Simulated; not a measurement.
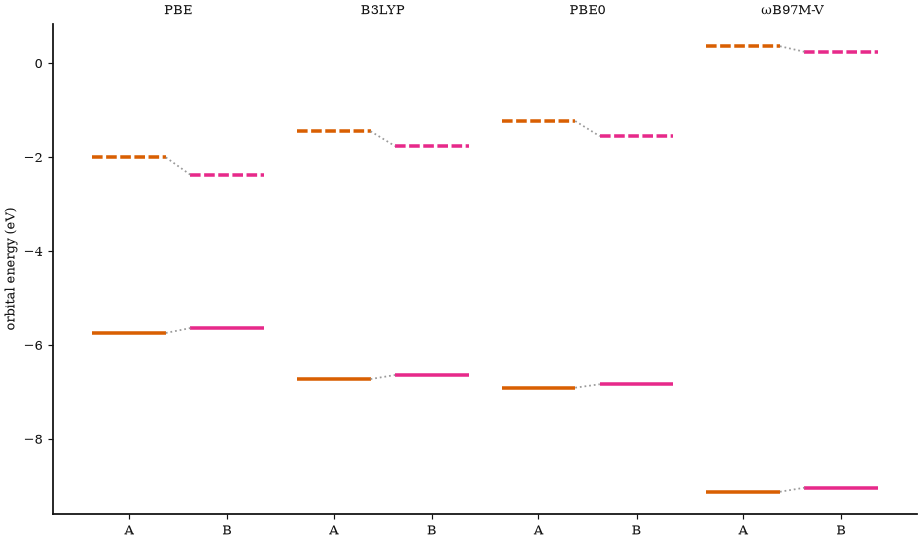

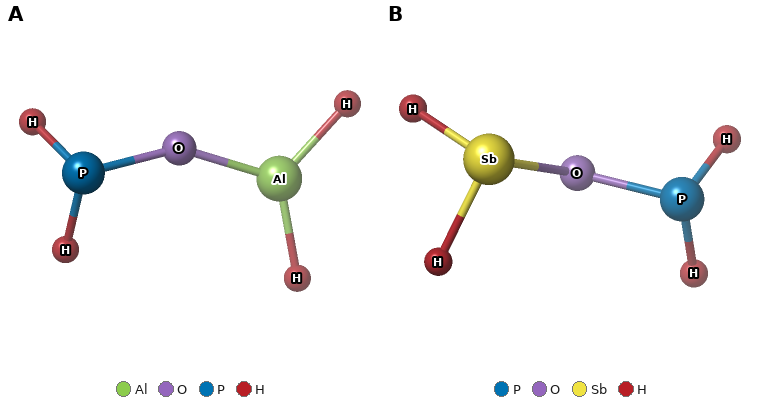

One change: A, AlPH₄O (SMILES [AlH2][O]P), becomes B, SbPH₄O (SMILES P[O][SbH2]). AlH₂ on O is replaced by SbH₂. HOMO (solid) and LUMO (dashed) computed in def2-TZVPP at PBE0-D4/def2-TZVP geometries, both minima by their frequencies, gas phase. Empty levels above zero depend strongly on the basis.

What does the change do to HOMO and LUMO?

PBE: the HOMO rises by 0.10 eV, the LUMO falls by 0.37 eV, and the separation goes from 3.74 to 3.26 eV. B3LYP: the HOMO rises by 0.09 eV, the LUMO falls by 0.32 eV, and the separation goes from 5.28 to 4.87 eV. PBE0: the HOMO rises by 0.07 eV, the LUMO falls by 0.32 eV, and the separation goes from 5.68 to 5.28 eV. ωB97M-V: the HOMO rises by 0.09 eV, the LUMO falls by 0.12 eV, and the separation goes from 9.48 to 9.28 eV.

Do the functionals agree on the effect?

They agree on the direction for both levels; the HOMO shift lies between 0.07 and 0.10 eV and the LUMO shift between −0.37 and −0.12 eV, while the separations themselves differ by up to 6.0 eV between functionals.

Note: core potentials past krypton; spin-orbit coupling is left out, and with Sb it can shift these values.
